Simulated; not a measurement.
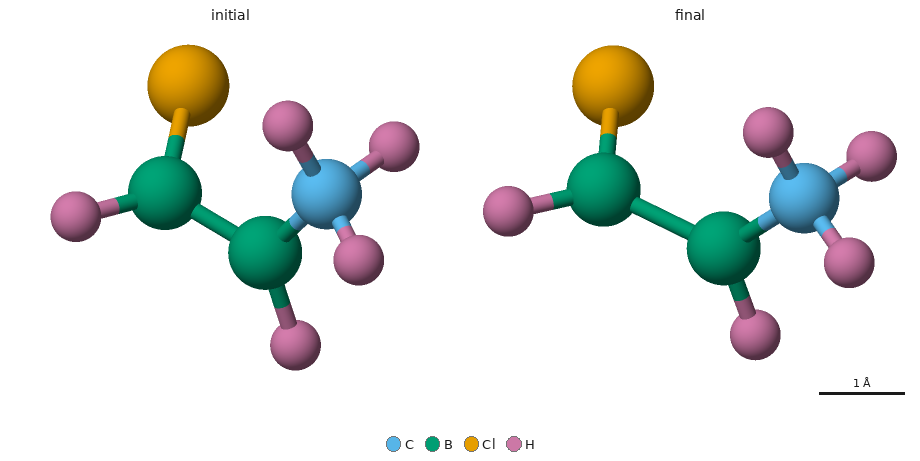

The structure of CH5B2Cl before (left) and after (right) a relaxation, at one scale.

Style: ball-and-stick. Shown from a free direction.



Level of theory: RKS PBE-D4/def2-SVP.

The input:
```yaml
crystal:
  periodic: [false, false, false]
  atoms:
    - {symbol: C, position_ang: [0.144514, 0.596577, -0.873504]}
    - {symbol: B, position_ang: [0.137323, -0.610105, -0.160892]}
    - {symbol: B, position_ang: [0.026539, -0.362633, 1.235373]}
    - {symbol: Cl, position_ang: [-1.680713, -0.143664, 1.767251]}
    - {symbol: H, position_ang: [0.767397, 0.337552, -1.617851]}
    - {symbol: H, position_ang: [0.424463, 1.640086, -0.406874]}
    - {symbol: H, position_ang: [-0.983659, 0.672997, -1.212543]}
    - {symbol: H, position_ang: [0.145453, -1.806755, -0.666023]}
    - {symbol: H, position_ang: [1.018683, -0.324055, 1.935063]}
basis:
  gaussian: {orbitals: def2-SVP}
hamiltonian: {xc: pbe, dispersion: d4}
relax: {f_tol: 0.03, max_steps: 250}
```

Run as
```bash
dft run in.yaml --threads 2 --pin off --events-out ev --progress --plain --max-ram 4352MiB
```

**Summarise the run.**

The energy falls by 50.9 kcal/mol in 9 accepted moves (10 points after the start). Largest force component: 7.4 eV/Å at the start, 0.0093 eV/Å at the end. The line search rejected the trial step at point 9 of the run, counted from 0. The largest moves after the best rigid fit, 0.47 Å, are those of Cl4 and H9. By element the largest moves are H 0.47 Å, Cl 0.47 Å, B 0.32 Å, C 0.25 Å. Some distances before and after: B2–B3 1.422 → 1.674 Å, C1–B2 1.401 → 1.567 Å, C1–H5 1.005 → 1.109 Å, B2–H8 1.299 → 1.227 Å. Among the angles between lasting bonds that change: C1–B2–B3 110.5° → 125.8°, B2–C1–H5 99.1° → 114.0°, Cl4–B3–H9 126.9° → 115.5°. The run took 16 s on 2 threads of Arm Neoverse V1, with other jobs on the host.
